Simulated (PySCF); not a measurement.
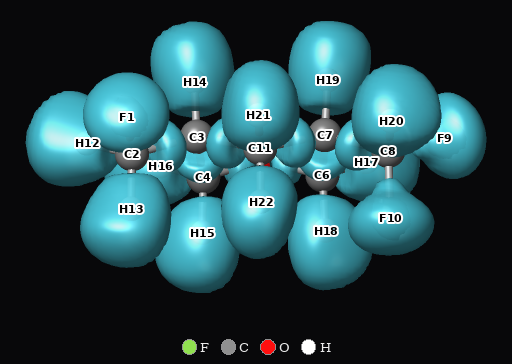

Figure. C$_{7}$H$_{11}$F$_{3}$O. Isosurface of the ELF at 0.75 (cyan), seen from one side. Only the valence region is drawn (cores and ρ < 0.01 e/Å³ removed).

Geometry: PBE0-D3(BJ)/def2-SVP.

Method: CAM-B3LYP/def2-SVPD, SCF density, gas phase in PySCF.

Input

```
{"job": {"kind": "uv", "xc": "CAM-B3LYP", "basis": "def2-SVPD", "ip": false}, "charge": 0, "multiplicity": 1}
F      2.281381     2.305145     0.702200
C      2.333703     1.210555    -0.126450
C      1.279332     0.201290     0.268812
C      1.318456    -1.031651    -0.628738
O      0.351042    -1.971348    -0.255239
C     -0.957296    -1.478670    -0.359558
C     -1.168267    -0.267608     0.548701
C     -2.571043     0.281711     0.439000
F     -3.479114    -0.677360     0.737666
F     -2.825994     0.697027    -0.827355
C     -0.122872     0.801584     0.247887
H      3.344228     0.770724    -0.060983
H      2.173630     1.556258    -1.164070
H      1.500965    -0.136056     1.297315
H      1.168022    -0.723991    -1.686737
H      2.293979    -1.538371    -0.565260
H     -1.633967    -2.296985    -0.078787
H     -1.184831    -1.192968    -1.406586
H     -1.047759    -0.604846     1.593110
H     -2.741721     1.139513     1.114224
H     -0.185731     1.635283     0.964764
H     -0.322935     1.223975    -0.753556
```

Launched as:

```sh
OMP_NUM_THREADS=2 python probes_run.py task.json out
```

Question: Describe the localisation domains.

Answer: At this value the surface marks out six regions between bonded C–C atoms (shared pairs), eleven regions around hydrogen nuclei, three regions on F in which the atom's valence shell and bonds are merged and one region on O in which the atom's valence shell and bonds are merged.

Values along some short contacts:
C–F (1.35 Å): the ELF peaks at about 0.85 between the atoms (a shared but strongly polarised pair). C–O (1.40 Å): the ELF peaks at about 0.90 between the atoms, as expected for a shared but strongly polarised pair.

Time and hardware: the TDDFT CAM-B3LYP/def2-SVPD run behind this (22 atoms in its input) took 1.9 min of wall time on 2 threads of Intel Xeon at 2.8 GHz, with a peak memory of 2 GiB. The host was shared with other jobs.
